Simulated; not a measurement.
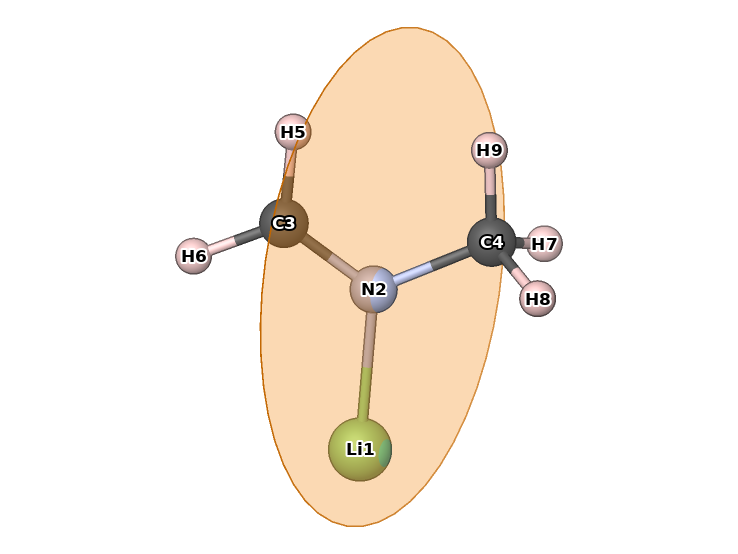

A disc through the centre of mass is drawn in. Distant atoms are faded towards the background colour. State: charge +1, singlet. The computed structure is the end point of a PBE-D4/def2-SVP optimisation. No frequency run is at hand to confirm it as a minimum.

### Is the plane of the disc a mirror plane of the structure?

No. The point group is Cs, with 1 mirror plane, and this plane isn't one of its mirror planes.

Run time: the calculation behind this (9 atoms in its input) took 9 s (wall time) on 2 threads of Arm Neoverse V1. The host was shared with other jobs. The program was a development build.
